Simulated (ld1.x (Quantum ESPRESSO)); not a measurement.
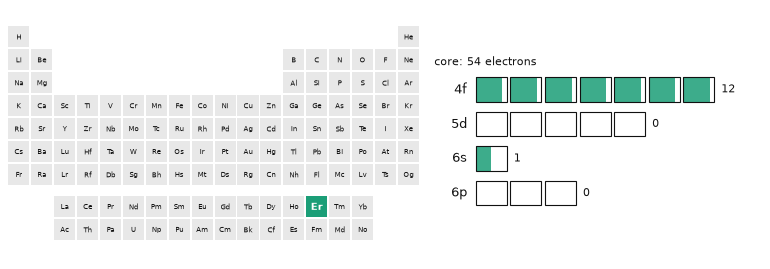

Left, the place of erbium in the periodic table; right, the valence shells of the reference configuration: a box for each of the 2l + 1 orbitals, shaded by the share of the shell that is filled, with the electron count at the right. The shells are those of the unaltered input.

**Pseudopotential generation: Er (part 1 of 2)**

Erbium (Er, Z = 68), core [Xe], reference valence 4f12 5d0 6s1 6p0 (an ion of charge +1), valence charge 14. (This line and the method describe the unaltered input from which the odd one was made.) Computed at this level: PAW potential, PBEsol, fully relativistic, made with ld1.x (Quantum ESPRESSO) 7.5.

**Input**
```
 &input
   title='Er', zed=68., rel=2, dft='PBESOL', iswitch=3, beta=0.95,
   config='[Xe] 4f12 5d0 6s1 6p0', rel_dist='average',
   nld=7, rlderiv=4.30, eminld=-3.0, emaxld=5.0, deld=0.02
 /
 &inputp
   pseudotype=3, lpaw=.true., tm=.true., lloc=-1, rcloc=3.75,
   nlcc=.true., new_core_ps=.true., rcore=1.40,
   which_augfun='PSQ', rmatch_augfun_nc=.true.,
   file_pseudopw='Er.UPF', file_wfcaegen='ae.wfc', file_wfcncgen='nc.wfc', file_beta='beta', file_chi='chi', file_wfcusgen='us.wfc'
 /
8
6S  1  0   1.00   0.00  2.70  3.25  0.0
6S  1  0   0.00   3.05  2.70  3.25  0.0
6P  2  1   0.00   0.00  2.30  3.25  0.0
6P  2  1   0.00   0.05  2.30  3.25  0.0
5D  3  2   0.00   0.00  2.90  3.95  0.0
5D  3  2   0.00   0.20  2.90  3.95  0.0
4F  4  3  12.00   0.00  1.05  1.45  0.0
4F  4  3   0.00  -0.35  1.05  1.45  0.0
 &test
   configts(1)='4f12 5d0 6s1 6p0'
 /
```

Hardware: 1 CPU thread, shared host.

Command:
```bash
ld1.x < Er.in > Er.out
```

**The program's output**
```
     Program LD1 v.7.5
     --------------------------- All-electron run ----------------------------

     Er
     dirac relativistic calculation

     atomic number is 68.00
     dft =PBESOL   lsd =0 sic =0 latt =0  beta=0.95 tr2=1.0E-14
     Exchange-correlation= PBESOL
                           (   1   4  10   8   0   0   0)
     mesh =1267 r(mesh) = 100.03222 a.u. xmin = -7.00 dx = 0.01250
     1 Ry =  13.60569312 eV, c = 137.03599908

     n l j   nl                  e(Ry)          e(Ha)          e(eV)
     Spin orbit split results
     1 0 0.5 1S 1( 2.00)     -4210.9499     -2105.4749    -57292.8915
     2 0 0.5 2S 1( 2.00)      -707.4390      -353.7195     -9625.1980
     2 1 0.5 2P 1( 2.00)      -673.8590      -336.9295     -9168.3194
     2 1 1.5 2P 1( 4.00)      -606.5062      -303.2531     -8251.9378
     3 0 0.5 3S 1( 2.00)      -158.8606       -79.4303     -2161.4080
     3 1 0.5 3P 1( 2.00)      -144.1301       -72.0650     -1960.9892
     3 1 1.5 3P 1( 4.00)      -129.9858       -64.9929     -1768.5472
     4 0 0.5 4S 1( 2.00)       -31.7023       -15.8511      -431.3311
     4 1 0.5 4P 1( 2.00)       -25.8191       -12.9096      -351.2868
     4 1 1.5 4P 1( 4.00)       -22.6312       -11.3156      -307.9125
     3 2 1.5 3D 1( 4.00)      -104.7906       -52.3953     -1425.7493
     3 2 2.5 3D 1( 6.00)      -101.6986       -50.8493     -1383.6794
     5 0 0.5 5S 1( 2.00)        -4.2975        -2.1487       -58.4703
     5 1 0.5 5P 1( 2.00)        -2.7122        -1.3561       -36.9009
     5 1 1.5 5P 1( 4.00)        -2.3166        -1.1583       -31.5190
     4 2 1.5 4D 1( 4.00)       -12.9507        -6.4754      -176.2039
     4 2 2.5 4D 1( 6.00)       -12.3716        -6.1858      -168.3238
     4 3 2.5 4F 1( 5.14)        -0.7624        -0.3812       -10.3723
     4 3 3.5 4F 1( 6.86)        -0.6826        -0.3413        -9.2876
     5 2 1.5 5D 1( 0.00)        -0.5037        -0.2519        -6.8535
     5 2 2.5 5D 1( 0.00)        -0.4831        -0.2415        -6.5727
     6 0 0.5 6S 1( 1.00)        -0.6648        -0.3324        -9.0457
     6 1 0.5 6P 1( 0.00)        -0.4221        -0.2111        -5.7430
     6 1 1.5 6P 1( 0.00)        -0.3908        -0.1954        -5.3167
     Averaged results
     1 0     1S 1( 2.00)     -4210.9499     -2105.4749    -57292.8915
     2 0     2S 1( 2.00)      -707.4390      -353.7195     -9625.1980
     2 1     2P 1( 6.00)      -628.9572      -314.4786     -8557.3983
     3 0     3S 1( 2.00)      -158.8606       -79.4303     -2161.4080
     3 1     3P 1( 6.00)      -134.7006       -67.3503     -1832.6946
     4 0     4S 1( 2.00)       -31.7023       -15.8511      -431.3311
     4 1     4P 1( 6.00)       -23.6938       -11.8469      -322.3706
     3 2     3D 1(10.00)      -102.9354       -51.4677     -1400.5074
     5 0     5S 1( 2.00)        -4.2975        -2.1487       -58.4703
     5 1     5P 1( 6.00)        -2.4485        -1.2242       -33.3130
     4 2     4D 1(10.00)       -12.6032        -6.3016      -171.4758
     4 3     4F 1(12.00)        -0.7168        -0.3584        -9.7525
     5 2     5D 1( 0.00)        -0.4913        -0.2457        -6.6850
     6 0     6S 1( 1.00)        -0.6648        -0.3324        -9.0457
     6 1     6P 1( 0.00)        -0.4012        -0.2006        -5.4588

     final scf error:  2.3E-15 reached in  19 iterations

     Etot =  -26190.571263 Ry,  -13095.285631 Ha, -356340.875320 eV

     Ekin =   28911.495864 Ry,   14455.747932 Ha,  393360.940449 eV
     Encl =  -64786.934395 Ry,  -32393.467197 Ha, -881471.147755 eV
     Eh   =   10234.654958 Ry,    5117.327479 Ha,  139249.574572 eV
     Exc  =    -549.787689 Ry,    -274.893845 Ha,   -7480.242586 eV

     normalization and overlap integrals

     s(1S/1S) =  1.000000  <r> =   0.0204  <r2> =    0.0006  r(max) =   0.0128
     s(2S/2S) =  1.000000  <r> =   0.0859  <r2> =    0.0088  r(max) =   0.0738
     s(2P/2P) =  1.000000  <r> =   0.0715  <r2> =    0.0063  r(max) =   0.0553
     s(2P/2P) =  1.000000  <r> =   0.0788  <r2> =    0.0076  r(max) =   0.0611
     s(3S/3S) =  1.000000  <r> =   0.2250  <r2> =    0.0580  r(max) =   0.2081
     s(3P/3P) =  1.000000  <r> =   0.2147  <r2> =    0.0536  r(max) =   0.1955
     s(3P/3P) =  1.000000  <r> =   0.2284  <r2> =    0.0605  r(max) =   0.2081
     s(4S/4S) =  1.000000  <r> =   0.5082  <r2> =    0.2918  r(max) =   0.4750
     s(4P/4P) =  1.000000  <r> =   0.5172  <r2> =    0.3048  r(max) =   0.4750
     s(4P/4P) =  1.000000  <r> =   0.5488  <r2> =    0.3430  r(max) =   0.5056
     s(3D/3D) =  1.000000  <r> =   0.2013  <r2> =    0.0476  r(max) =   0.1641
     s(3D/3D) =  1.000000  <r> =   0.2055  <r2> =    0.0495  r(max) =   0.1683
     s(5S/5S) =  1.000000  <r> =   1.2537  <r2> =    1.7722  r(max) =   1.1113
     s(5P/5P) =  1.000000  <r> =   1.4165  <r2> =    2.2872  r(max) =   1.2129
     s(5P/5P) =  1.000000  <r> =   1.5285  <r2> =    2.6664  r(max) =   1.3073
     s(4D/4D) =  1.000000  <r> =   0.5775  <r2> =    0.3876  r(max) =   0.5056
     s(4D/4D) =  1.000000  <r> =   0.5888  <r2> =    0.4028  r(max) =   0.5184
     s(4F/4F) =  1.000000  <r> =   0.8156  <r2> =    0.9163  r(max) =   0.5056
     s(4F/4F) =  1.000000  <r> =   0.8370  <r2> =    0.9766  r(max) =   0.5120
     s(5D/5D) =  1.000000  <r> =   2.7304  <r2> =    9.0805  r(max) =   1.9503
     s(5D/5D) =  1.000000  <r> =   2.8250  <r2> =    9.7139  r(max) =   1.9997
     s(6S/6S) =  1.000000  <r> =   3.6185  <r2> =   14.7556  r(max) =   3.1361
     s(6P/6P) =  1.000000  <r> =   4.5392  <r2> =   23.2754  r(max) =   3.9275
     s(6P/6P) =  1.000000  <r> =   4.8157  <r2> =   26.1523  r(max) =   4.1808

     ------------------------ End of All-electron run ------------------------

     --------------------- Generating PAW atomic setup --------------------

      Generating local potential from pseudized AE potential:
      Matching radius rcloc =   3.7500

      Local pseudo, rcloc= 3.783 Estimated cut-off energy=     4.35 Ry

      Computing core charge for nlcc:

       r > 1.41 : true rho core
      Core charge pseudized with two Bessel functions
      Integrated core pseudo-charge :  12.22

     Fully relativistic calculation: |psi|^2

     Wfc 6S LC norm =  0.99996371 SC norm =  0.00003545 missing  0.00000084
     Speed at rcutus      0.383 a.u.,  v/c =  0.002797,  (v/c)^2 =  0.00000782

     Wfc 6P LC norm =  0.99997712 SC norm =  0.00002272 missing  0.00000016
     Speed at rcutus      0.397 a.u.,  v/c =  0.002894,  (v/c)^2 =  0.00000837

     Wfc 6P LC norm =  0.99997916 SC norm =  0.00001881 missing  0.00000203
     Speed at rcutus      0.369 a.u.,  v/c =  0.002692,  (v/c)^2 =  0.00000725

     Wfc 5D LC norm =  0.99993616 SC norm =  0.00006382 missing  0.00000002
     Speed at rcutus      0.210 a.u.,  v/c =  0.001530,  (v/c)^2 =  0.00000234

     Wfc 5D LC norm =  0.99994072 SC norm =  0.00005838 missing  0.00000090
     Speed at rcutus      0.224 a.u.,  v/c =  0.001638,  (v/c)^2 =  0.00000268

     Wfc 4F LC norm =  0.99936136 SC norm =  0.00063864 missing  0.00000000
     Speed at rcutus      0.900 a.u.,  v/c =  0.006569,  (v/c)^2 =  0.00004315

     Wfc 4F LC norm =  0.99937931 SC norm =  0.00062068 missing  0.00000001
     Speed at rcutus      0.931 a.u.,  v/c =  0.006791,  (v/c)^2 =  0.00004611
      Wfc-us  6S rcutus= 3.256  Estimated cut-off energy=     4.25 Ry
      Wfc-us  6S rcutus= 3.256  Estimated cut-off energy=    10.97 Ry
      Wfc-us  6P rcutus= 3.256  Estimated cut-off energy=     6.72 Ry
      Wfc-us  6P rcutus= 3.256  Estimated cut-off energy=     6.56 Ry
      Wfc-us  6P rcutus= 3.256  Estimated cut-off energy=     7.31 Ry
      Wfc-us  6P rcutus= 3.256  Estimated cut-off energy=     7.06 Ry
      Wfc-us  5D rcutus= 3.977  Estimated cut-off energy=     7.42 Ry
      Wfc-us  5D rcutus= 3.977  Estimated cut-off energy=     7.40 Ry
      Wfc-us  5D rcutus= 3.977  Estimated cut-off energy=    13.79 Ry
      Wfc-us  5D rcutus= 3.977  Estimated cut-off energy=    13.70 Ry
      Wfc-us  4F rcutus= 1.463  Estimated cut-off energy=    74.62 Ry
      Wfc-us  4F rcutus= 1.463  Estimated cut-off energy=    74.50 Ry
      Wfc-us  4F rcutus= 1.463  Estimated cut-off energy=    85.45 Ry
      Wfc-us  4F rcutus= 1.463  Estimated cut-off energy=    81.55 Ry

     Required augmentation: PSQ   radius:    3.950000
      Problem with multipole  3  1:  8  2 l3=  3      0.0000106
      Problem with multipole  7  2:  9  2 l3=  4     -0.0000122
      Problem with multipole  7  2: 10  2 l3=  4     -0.0000109
      Problem with multipole  8  2:  9  2 l3=  4     -0.0000123
      Problem with multipole  8  2: 10  2 l3=  4     -0.0000110
      Problem with multipole  9  2:  9  2 l3=  4     -0.0000745
      Problem with multipole  9  2: 10  2 l3=  4     -0.0000604
      Problem with multipole 10  2: 10  2 l3=  4     -0.0000506

     Q pseudized with Bessel functions
     Expected ecutrho=     498.5766 due to l1=  3   l2=  3

     Estimated PAW energy = -683.902034 Ryd

     The PAW screened D coefficients
    -0.62151    -0.22694     0.00000     0.00000     0.00000     0.00000
     0.00000     0.00000     0.00000     0.00000     0.00000     0.00000
     0.00000     0.00000
    -0.22694    -0.41334     0.00000     0.00000     0.00000     0.00000
     0.00000     0.00000     0.00000     0.00000     0.00000     0.00000
     0.00000     0.00000
     0.00000     0.00000    -0.07338     0.00000    -0.09784     0.00000
     0.00000     0.00000     0.00000     0.00000     0.00000     0.00000
     0.00000     0.00000
     0.00000     0.00000     0.00000    -0.01624     0.00000    -0.02066
     0.00000     0.00000     0.00000     0.00000     0.00000     0.00000
     0.00000     0.00000
     0.00000     0.00000    -0.09784     0.00000    -0.13637     0.00000
     0.00000     0.00000     0.00000     0.00000     0.00000     0.00000
     0.00000     0.00000
     0.00000     0.00000     0.00000    -0.02066     0.00000    -0.03599
     0.00000     0.00000     0.00000     0.00000     0.00000     0.00000
     0.00000     0.00000
     0.00000     0.00000     0.00000     0.00000     0.00000     0.00000
    -0.92045     0.00000    -1.33365     0.00000     0.00000     0.00000
     0.00000     0.00000
     0.00000     0.00000     0.00000     0.00000     0.00000     0.00000
     0.00000    -0.88911     0.00000    -1.27208     0.00000     0.00000
     0.00000     0.00000
     0.00000     0.00000     0.00000     0.00000     0.00000     0.00000
    -1.33365     0.00000    -4.19651     0.00000     0.00000     0.00000
     0.00000     0.00000
     0.00000     0.00000     0.00000     0.00000     0.00000     0.00000
     0.00000    -1.27208     0.00000    -3.74775     0.00000     0.00000
     0.00000     0.00000
     0.00000     0.00000     0.00000     0.00000     0.00000     0.00000
     0.00000     0.00000     0.00000     0.00000    -6.45219     0.00000
    -2.77323     0.00000
     0.00000     0.00000     0.00000     0.00000     0.00000     0.00000
     0.00000     0.00000     0.00000     0.00000     0.00000    -6.50604
     0.00000    -2.91901
     0.00000     0.00000     0.00000     0.00000     0.00000     0.00000
     0.00000     0.00000     0.00000     0.00000    -2.77323     0.00000
    -1.64081     0.00000
     0.00000     0.00000     0.00000     0.00000     0.00000     0.00000
     0.00000     0.00000     0.00000     0.00000     0.00000    -2.91901
     0.00000    -1.58888

     The PAW descreened D coefficients (US)
    -0.41388    -0.89313     0.00000     0.00000     0.00000     0.00000
     0.00000     0.00000     0.00000     0.00000     0.00000     0.00000
     0.00000     0.00000
    -0.89313    -0.24957     0.00000     0.00000     0.00000     0.00000
     0.00000     0.00000     0.00000     0.00000     0.00000     0.00000
     0.00000     0.00000
     0.00000     0.00000    -0.13320     0.00000    -0.14105     0.00000
     0.00000     0.00000     0.00000     0.00000     0.00000     0.00000
     0.00000     0.00000
     0.00000     0.00000     0.00000    -0.11335     0.00000    -0.12185
     0.00000     0.00000     0.00000     0.00000     0.00000     0.00000
     0.00000     0.00000
     0.00000     0.00000    -0.14105     0.00000    -0.15406     0.00000
     0.00000     0.00000     0.00000     0.00000     0.00000     0.00000
     0.00000     0.00000
     0.00000     0.00000     0.00000    -0.12185     0.00000    -0.13317
     0.00000     0.00000     0.00000     0.00000     0.00000     0.00000
     0.00000     0.00000
     0.00000     0.00000     0.00000     0.00000     0.00000     0.00000
    -1.82053     0.00000    -1.16498     0.00000     0.00000     0.00000
     0.00000     0.00000
     0.00000     0.00000     0.00000     0.00000     0.00000     0.00000
     0.00000    -1.71533     0.00000    -1.13990     0.00000     0.00000
     0.00000     0.00000
     0.00000     0.00000     0.00000     0.00000     0.00000     0.00000
    -1.16498     0.00000    -1.03599     0.00000     0.00000     0.00000
     0.00000     0.00000
     0.00000     0.00000     0.00000     0.00000     0.00000     0.00000
     0.00000    -1.13990     0.00000    -1.46134     0.00000     0.00000
     0.00000     0.00000
     0.00000     0.00000     0.00000     0.00000     0.00000     0.00000
     0.00000     0.00000     0.00000     0.00000   -11.59516     0.00000
    -5.59273     0.00000
     0.00000     0.00000     0.00000     0.00000     0.00000     0.00000
     0.00000     0.00000     0.00000     0.00000     0.00000   -11.53758
     0.00000    -5.67891
     0.00000     0.00000     0.00000     0.00000     0.00000     0.00000
     0.00000     0.00000     0.00000     0.00000    -5.59273     0.00000
    -3.18782     0.00000
     0.00000     0.00000     0.00000     0.00000     0.00000     0.00000
     0.00000     0.00000     0.00000     0.00000     0.00000    -5.67891
     0.00000    -3.10350

     ------------------- End of pseudopotential generation -------------------
```

(Continued in part 2.) Outcome of the run: generated; ld1.x warns of wrong node counts; the input is odd on purpose.

Cost: the run behind this needed 2.6 s of wall time on one thread (processor not recorded).
